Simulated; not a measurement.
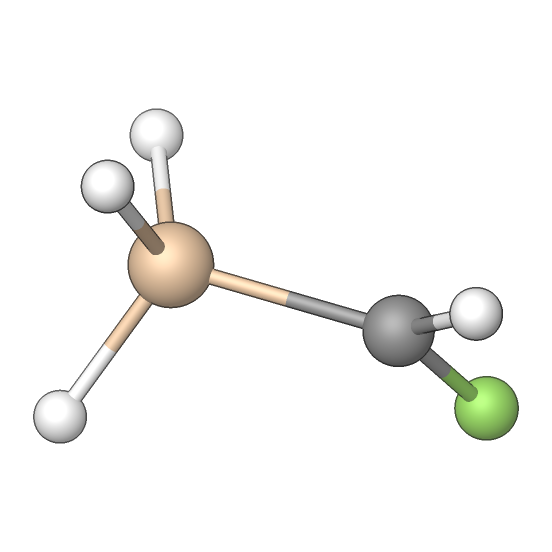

The picture shows a molecular structure as a ball-and-stick model. Every bond is drawn as one stick, whatever its order. Colours: fluorine green, carbon grey, silicon light orange, hydrogen white.

The species is neutral and a spin doublet. The geometry was computed by an optimisation with PBE-D4/def2-SVP. No frequency run is at hand to confirm it as a minimum.

### Give the formula.

CH₄FSi, 7 atoms: 1 carbon, 4 hydrogen, 1 fluorine and 1 silicon.

### Count the bonded pairs by element.

3 Si–H, 1 C–F, 1 C–Si, 1 C–H. Sticks follow a distance rule.

The run behind this (7 atoms in its input) needed 79 s of wall time on 2 threads of Arm Neoverse V1. The host was shared, so the time is rough. The program was a development build.
